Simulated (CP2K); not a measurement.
# 2-vinylpyrimidine: bond lengths and angles

2-vinylpyrimidine (C₆H₆N₂), its geometry optimised with PBE in CP2K. Hydrogen atoms carry no label.

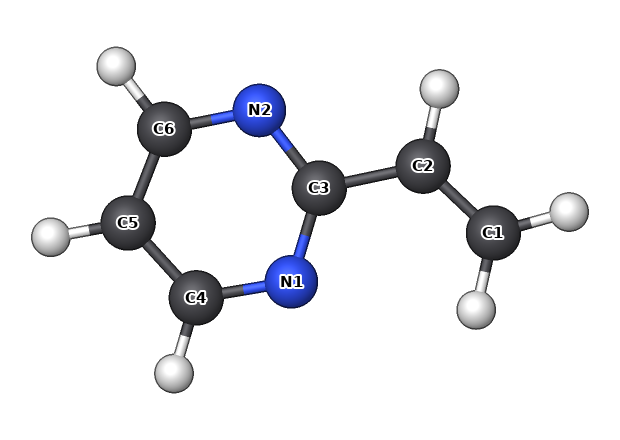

All atoms other than hydrogen lie in one plane, to within 0.02 Å. Among the bonds without hydrogen the shortest is an N–C bond with 1.336 Å, the longest a C–C bond with 1.470 Å. As a rule a carbon–carbon single bond measures about 1.54 Å, a double bond 1.34 Å and a triple bond 1.20 Å, so the lengths tell the bonds apart.

| bond | length (Å) |
| --- | --- |
| C1–C2 | 1.341 |
| C2–C3 | 1.470 |
| C3–N1 | 1.355 |
| C3–N2 | 1.355 |
| N1–C4 | 1.336 |
| C4–C5 | 1.398 |
| C5–C6 | 1.394 |
| C6–N2 | 1.341 |

| angle | degrees |
| --- | --- |
| C1–C2–C3 | 124.5 |
| C2–C3–N1 | 118.9 |
| C2–C3–N2 | 115.6 |
| N1–C3–N2 | 125.6 |
| C3–N1–C4 | 116.5 |
| N1–C4–C5 | 122.6 |
| C4–C5–C6 | 116.4 |
| C5–C6–N2 | 122.6 |
| C3–N2–C6 | 116.3 |

Measured cost: 5.9 min on 2 threads of Arm Neoverse V2, shared host (CP2K, relaxation, PBE, C6H6N2, 14 atoms, basis TZV2P-MOLOPT).
